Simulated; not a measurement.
# Run report: CH7BN2, nudged elastic band (part 2 of 2)

CH7BN2; UKS LDA/def2-SVP. One setting was made poor on purpose. It belongs to a series of runs on one base structure; here: band between the two ends.

Geometry of the input (Å):
```
B  0.1626  -0.0838  0.1041
N  1.4593  0.4323  -0.1230
N  -0.0326  -1.2221  0.9194
H  0.7208  -1.7432  1.3704
C  -1.0797  0.6049  -0.5852
H  2.3152  0.0254  0.2570
H  1.6174  1.2532  -0.7063
H  -0.9608  -1.6056  1.0937
H  -2.0283  0.4250  -0.0356
H  -1.2212  0.2089  -1.6159
H  -0.9525  1.7050  -0.6786
```

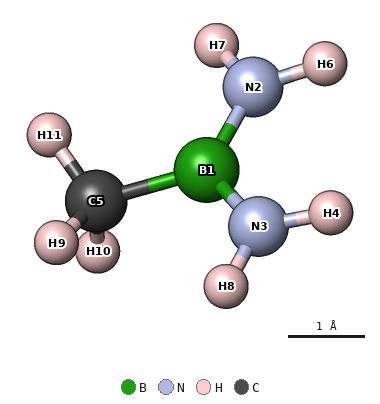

*The input geometry (ball-and-stick view, seen at a tilt; atoms are numbered from 1 in the order of the input).*

**The program's output, continued**
```
NEB iter  44: max|band force component| = 7.561e-2 eV/Å  barrier→ = 2.5586 eV  barrier← = 0.0237 eV  CI = image 5  Δτ_max = 0.0246 Å  (150 SCF iters)
the calculation of the forces begins
reference -4761.10343462 eV, -174.9673240303 hartree; 16, 16 occupied and 75, 75 virtual orbitals, 1062 factors
1062 factors; their error is unknown
mean field evaluation 1760: about -4760.8980 eV, gradient 5.8e-5 eV
mean field -4760.89803423 eV, -174.9597757052 hartree, gradient 2.2e-5 eV, S^2 0.000000; 1 other end points of the search recorded, 0 dependent functions left out
the calculation of the forces begins
reference -4760.89806840 eV, -174.9597769613 hartree; 16, 16 occupied and 75, 75 virtual orbitals, 1062 factors
NEB iter  45: max|band force component| = 4.323e-2 eV/Å  barrier→ = 2.5583 eV  barrier← = 0.0234 eV  CI = image 5  Δτ_max = 0.0000 Å  (301 SCF iters)
```

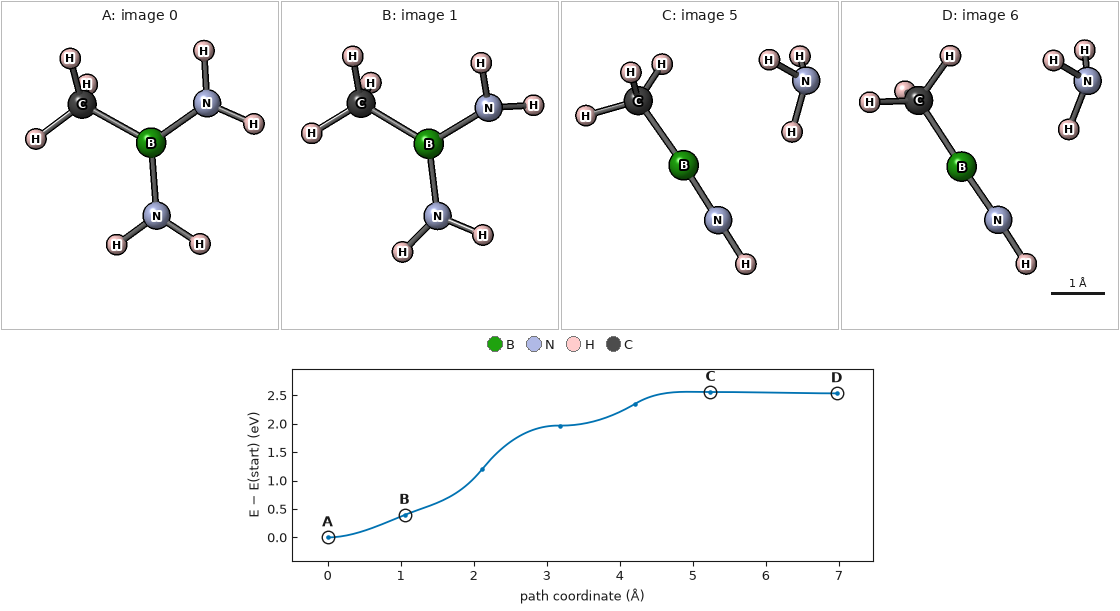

*Images of the last band (counted from 0; ball-and-stick, seen at a tilt) above the energy along the path; the line is a cubic interpolation that uses the forces.*

The highest image is number 5, 2.558 eV above the start and 0.023 eV above the end (the climbing image); the end lies 2.535 eV above the start. The path is 6.97 Å long. The band converged in 45 iterations.

```
Total energy: -4760.89806840 eV, -174.9597769613 hartree
Atom 0 at    -0.884960    -0.460174     0.310457 Å, force    -0.008990    -0.000321    -0.009027 eV/Å
Atom 1 at     2.080778     0.075496     0.144443 Å, force     0.005716    -0.003748    -0.007162 eV/Å
Atom 2 at    -0.678972    -1.382289     1.133251 Å, force     0.026657     0.020638     0.026225 eV/Å
Atom 3 at     1.414837    -0.534201     0.646243 Å, force     0.000441     0.018477    -0.012745 eV/Å
Atom 4 at    -1.215966     0.648886    -0.686887 Å, force     0.003670    -0.026099     0.043249 eV/Å
Atom 5 at     1.922515    -0.094713    -0.858252 Å, force     0.001098     0.000745     0.008819 eV/Å
Atom 6 at     1.781890     1.042766     0.329415 Å, force    -0.001341    -0.009695     0.005059 eV/Å
Atom 7 at    -0.505791    -2.105935     1.813002 Å, force    -0.023536    -0.009460    -0.021112 eV/Å
Atom 8 at    -2.312573     0.705326    -0.855492 Å, force    -0.004436     0.004982    -0.007517 eV/Å
Atom 9 at    -0.725820     0.468032    -1.666238 Å, force     0.004501     0.005822    -0.012373 eV/Å
Atom 10 at    -0.875841     1.636806    -0.309942 Å, force    -0.003780    -0.001342    -0.013416 eV/Å
Dipole moment:    -0.350002     0.123933    -0.143871 e Å
this run last wrote the band of iteration 45 to [file]
```

**The last band as extended XYZ (Å, eV, eV/Å)**
```
11
Properties=species:S:1:pos:R:3:forces:R:3 image=0 energy=-4763.45631
B     0.1626   -0.0838    0.1041   -0.0070   0.0038  -0.0026
N     1.4593    0.4323   -0.1230    0.0020  -0.0008   0.0004
N    -0.0326   -1.2221    0.9194    0.0012  -0.0027  -0.0004
H     0.7208   -1.7432    1.3704   -0.0009   0.0007   0.0007
C    -1.0797    0.6049   -0.5852    0.0095  -0.0053  -0.0040
H     2.3152    0.0254    0.2570    0.0001   0.0005  -0.0002
H     1.6174    1.2532   -0.7063    0.0002   0.0009  -0.0005
H    -0.9608   -1.6056    1.0937   -0.0002   0.0001   0.0000
H    -2.0283    0.4250   -0.0356   -0.0045  -0.0002   0.0024
H    -1.2212    0.2089   -1.6159    0.0000   0.0020   0.0044
H    -0.9525    1.7050   -0.6786   -0.0003   0.0008  -0.0003
11
Properties=species:S:1:pos:R:3:forces:R:3 image=1 energy=-4763.06136
B     0.0995   -0.0879    0.1531    0.0615   0.0399   0.0031
N     1.4585    0.3829    0.0198   -0.0089   0.1354  -0.0399
N    -0.0436   -1.2179    0.9714    0.0080  -0.0353  -0.0623
H     0.8083   -1.5064    1.4580   -0.1255  -0.1966   0.1533
C    -1.0880    0.6067   -0.6123    0.0032   0.0188   0.0499
H     2.1486   -0.1904   -0.4668    0.1520  -0.1414   0.2297
H     1.6209    1.3725   -0.1545   -0.0548   0.1704  -0.3618
H    -0.8997   -1.7121    1.2220   -0.0032  -0.0232  -0.1252
H    -2.1108    0.4598   -0.2064    0.0161  -0.0187   0.0699
H    -1.0866    0.1962   -1.6507   -0.0051   0.0204   0.0477
H    -0.9070    1.6967   -0.7336   -0.0434   0.0303   0.0356
11
Properties=species:S:1:pos:R:3:forces:R:3 image=2 energy=-4762.25743
B     0.0029   -0.1518    0.1488    0.3181   0.2924  -0.2243
N     1.4694    0.1538    0.0683    0.0904   0.2039  -0.1777
N    -0.0587   -1.1869    1.0620    0.3899   0.2298  -0.1662
H     1.0279   -1.1897    1.1736   -1.4699  -1.0312   0.7555
C    -1.0975    0.5852   -0.6782   -0.0334   0.0245  -0.0107
H     1.8880    0.0551   -0.8613    0.0656   0.2197  -0.1788
H     1.7182    1.0710    0.4548    0.0875   0.1741  -0.1642
H    -0.8853   -1.6901    1.4145    0.6483  -0.1039   0.1763
H    -2.1362    0.5042   -0.2978   -0.0135  -0.0636   0.0274
H    -1.0942    0.1878   -1.7197   -0.0012   0.0221  -0.0044
H    -0.8343    1.6613   -0.7650   -0.0818   0.0323  -0.0329
11
Properties=species:S:1:pos:R:3:forces:R:3 image=3 energy=-4761.48819
B    -0.1431   -0.2953    0.2546   -0.0152  -0.0057   0.0020
N     1.4267    0.0694    0.1418    0.0010   0.0078   0.0010
N    -0.2199   -1.3095    1.1293   -0.0026   0.0029  -0.0013
H     1.7436   -0.6911    0.7873   -0.0115   0.0002  -0.0009
C    -1.0938    0.5697   -0.6567   -0.0021  -0.0013  -0.0012
H     1.8482   -0.0279   -0.7966    0.0029  -0.0117  -0.0015
H     1.6742    0.9978    0.5222    0.0069   0.0020  -0.0136
H    -1.1658   -1.6643    1.3274    0.0166  -0.0153   0.0224
H    -2.1376    0.5199   -0.2817   -0.0074   0.0030  -0.0255
H    -1.1151    0.1846   -1.7029    0.0150   0.0147   0.0016
H    -0.8172    1.6466   -0.7248   -0.0036   0.0034   0.0172
11
Properties=species:S:1:pos:R:3:forces:R:3 image=4 energy=-4761.10340
B    -0.4126   -0.3497    0.2837    0.4746   0.0833  -0.0432
N     1.4477    0.0845    0.0470   -0.6444   0.0203  -0.1133
N    -0.3046   -1.2974    1.1783    0.3753   0.0420   0.0054
H     1.5539   -0.6426    0.7792    0.1463  -0.1119   0.1351
C    -1.1619    0.6229   -0.6814    0.0620  -0.0130   0.0202
H     1.9003   -0.1808   -0.8397   -0.0171  -0.0444   0.0257
H     1.7862    1.0114    0.3427   -0.0002  -0.0273   0.0640
H    -0.8592   -1.9419    1.7305   -0.3522   0.1149  -0.1417
H    -2.2690    0.5503   -0.7231    0.0418  -0.1493   0.1368
H    -0.7749    0.4734   -1.7143   -0.0469   0.0500  -0.0370
H    -0.9058    1.6699   -0.4030   -0.0393   0.0356  -0.0520
11
Properties=species:S:1:pos:R:3:forces:R:3 image=5 energy=-4760.89803
B    -0.8850   -0.4602    0.3105   -0.0090  -0.0003  -0.0090
N     2.0808    0.0755    0.1444    0.0057  -0.0037  -0.0072
N    -0.6790   -1.3823    1.1333    0.0267   0.0206   0.0262
H     1.4148   -0.5342    0.6462    0.0004   0.0185  -0.0127
C    -1.2160    0.6489   -0.6869    0.0037  -0.0261   0.0432
H     1.9225   -0.0947   -0.8583    0.0011   0.0007   0.0088
H     1.7819    1.0428    0.3294   -0.0013  -0.0097   0.0051
H    -0.5058   -2.1059    1.8130   -0.0235  -0.0095  -0.0211
H    -2.3126    0.7053   -0.8555   -0.0044   0.0050  -0.0075
H    -0.7258    0.4680   -1.6662    0.0045   0.0058  -0.0124
H    -0.8758    1.6368   -0.3099   -0.0038  -0.0013  -0.0134
11
Properties=species:S:1:pos:R:3:forces:R:3 image=6 energy=-4760.92139
B    -0.9533   -0.5744    0.2112   -0.0021   0.0014  -0.0043
N     2.0851    0.2354    0.3378    0.0120  -0.0007   0.0030
N    -0.6750   -1.5002    1.0069    0.0024  -0.0010  -0.0003
H     1.3531   -0.4189    0.6602   -0.0062  -0.0053   0.0051
C    -1.2542    0.5644   -0.7579    0.0018  -0.0012   0.0030
H     2.0941    0.1917   -0.6895   -0.0017  -0.0008  -0.0079
H     1.7765    1.1813    0.5977   -0.0053   0.0052   0.0017
H    -0.4864   -2.2562    1.6458   -0.0001   0.0000   0.0013
H    -2.0008    1.2728   -0.3419    0.0004   0.0012  -0.0001
H    -1.6323    0.1872   -1.7312   -0.0003   0.0001   0.0002
H    -0.3067    1.1170   -0.9392   -0.0009   0.0011  -0.0017
```

**Key numbers**

```json
{"quantity": "outcome", "value": "converged"}
{"quantity": "highest image above the start", "value": "2.558 eV"}
{"quantity": "highest image above the end", "value": "0.023 eV"}
{"quantity": "hardware", "value": "2 threads of Arm Neoverse V1, 24 GiB of memory available, shared host"}
{"quantity": "wall time", "value": "4.3 min (CPU time 8.2 min)"}
{"quantity": "peak memory", "value": "0.13 GiB"}
```

A deliberately poor setting: spring. Whether the highest image is a saddle point, and of what order, was not checked.
